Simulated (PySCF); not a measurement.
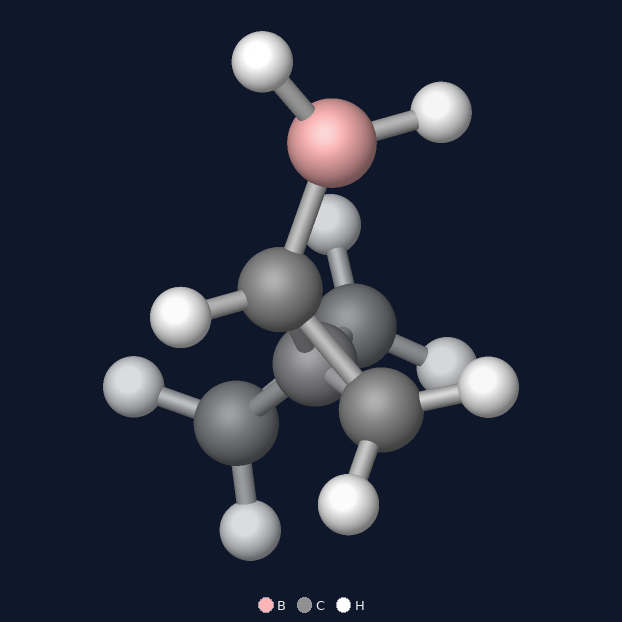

Rendered structure (ball-and-stick style).

The computed structure is the end point of a GFN2-xTB optimisation. No frequency run is at hand to confirm it as a minimum.

> Count the atoms of each element.

C5H9B, 15 atoms: 5 carbon, 9 hydrogen and 1 boron.

> Count the bonded pairs by element.

7 C–H, 6 C–C, 2 B–H, 1 C–B.

> Does it have rings?

Independent rings (smallest set): 2 of 3 members.

> Name some functional groups or characteristic bonds that it holds.

Among them: B–H bond.

> Which point group does it belong to?

C1.

More results for the same structure follow; atom numbers are the same in all pictures, views and colours differ.

### Geometry

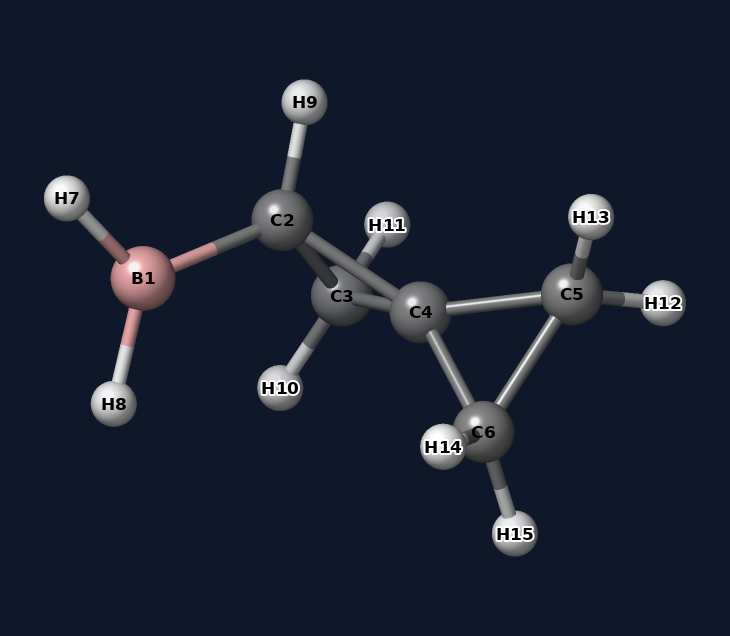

Atoms carry their numbers in the input. No frequency run is at hand to confirm it as a minimum.

List the bonds and their lengths.

```tsv
bond	length (Å)	order
B1–C2	1.535	single
B1–H7	1.170	single
B1–H8	1.170	single
C2–C3	1.541	single
C2–C4	1.507	single
C2–H9	1.087	single
C3–C4	1.460	single
C3–H10	1.080	single
C3–H11	1.081	single
C4–C5	1.477	single
C4–C6	1.477	single
C5–C6	1.515	single
C5–H12	1.081	single
C5–H13	1.081	single
C6–H14	1.080	single
C6–H15	1.081	single
```

### NMR shielding

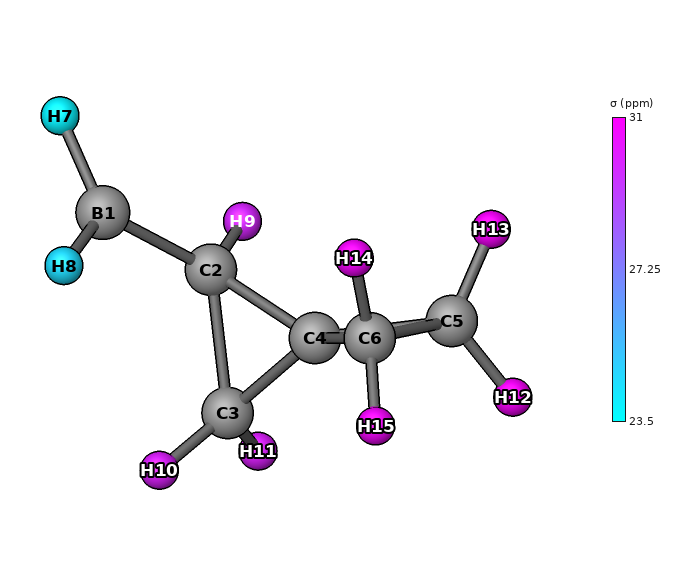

Atoms are coloured by their isotropic NMR shieldings (H only, the others grey). No frequency run is at hand to confirm it as a minimum. Properties computed with GIAO PBE0/pcSseg-1 NMR shielding, non-relativistic, gas phase (PySCF 2.14.0).

Give the isotropic NMR shieldings of the H atoms atom by atom.

```tsv
atom	σ (ppm)
H7	23.86
H8	24.50
H9	29.82
H10	30.00
H11	29.98
H12	30.86
H13	30.88
H14	30.78
H15	30.71
```

### Electronic properties

No frequency run is at hand to confirm it as a minimum. Method: PBE0/def2-SVPD, gas phase (PySCF 2.14.0). Excitations: vertical, linear response.

What does the calculation give?

- dipole moment: 1.18 D
- HOMO energy (Kohn–Sham orbital): −8.02 eV
- LUMO energy (Kohn–Sham orbital): −1.22 eV
- HOMO–LUMO gap: 6.81 eV
- mean static polarisability: 70.4 bohr³
- lowest vertical singlet excitation: 5.41 eV
- its oscillator strength: 0.002
- brightest of the 6 lowest singlets: 5.94 eV
- its oscillator strength: 0.12

### Charges

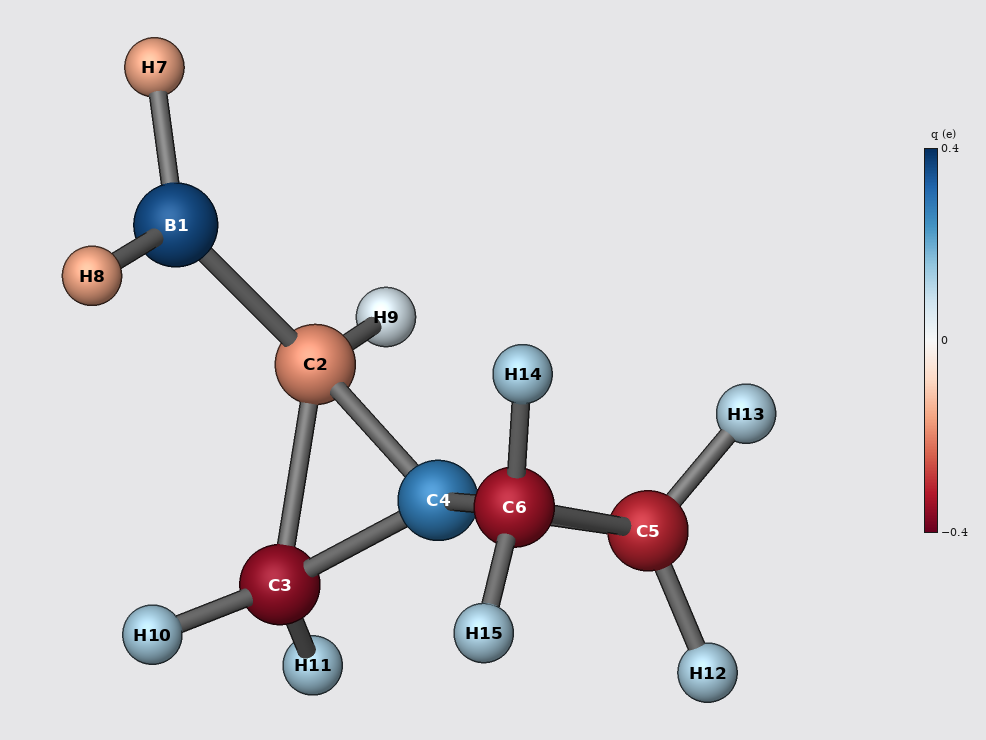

Atoms are coloured by their ESP-fitted charges. No frequency run is at hand to confirm it as a minimum. Properties computed with PBE0/pcSseg-1, gas phase (PySCF 2.14.0).

List the ESP-fitted charges.

| atom | value (e) |
| --- | --- |
| B1 | 0.36 |
| C2 | −0.18 |
| C3 | −0.35 |
| C4 | 0.28 |
| C5 | −0.30 |
| C6 | −0.33 |
| H7 | −0.15 |
| H8 | −0.15 |
| H9 | 0.06 |
| H10 | 0.13 |
| H11 | 0.13 |
| H12 | 0.13 |
| H13 | 0.12 |
| H14 | 0.14 |
| H15 | 0.13 |

The geometry is semi-empirical. Around B such bond lengths and angles can be off by a tenth of an ångström or more and by several degrees, and values that hang on the shape move with them.

Wall time of the runs with 15 atoms in the input: PBE0/pcSseg-1 NMR shielding, 20 s; TDDFT PBE0/def2-SVPD, 24 s. They ran on one thread of Intel Xeon Platinum 8259CL. Each time covers all that its run computed. The hosts were shared, so the times are rough.
